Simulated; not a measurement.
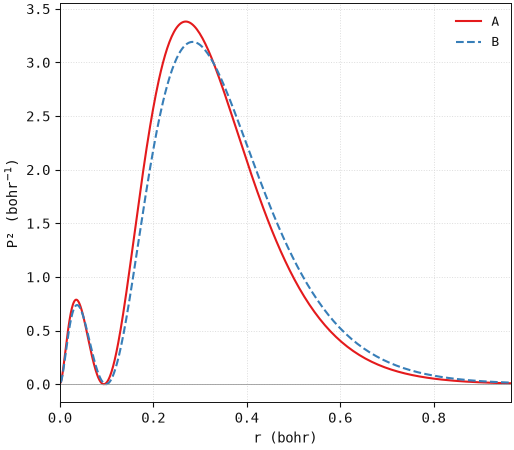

Two nuclei with the same 18 electrons, [Ar], were computed: Sc³⁺; Ti⁴⁺. Level of theory: scalar-relativistic Kohn-Sham, exchange-only LDA, spin-unpolarised, spherical densities, finite nucleus. Computed with the in-house radial solver.

The plot shows P² of the 2s orbital in both runs (large components where relativistic).

Which curve belongs to which run?

Answer. A is Ti⁴⁺ (⟨r⟩ = 0.326 bohr, eigenvalue −588.9 eV); B is Sc³⁺ (⟨r⟩ = 0.345 bohr, eigenvalue −504.0 eV). The larger nuclear charge pulls the orbital in.

Of two timed runs behind this, the shorter took 1.5 s of wall time and the longer 1.7 s, on one thread (processor not recorded).
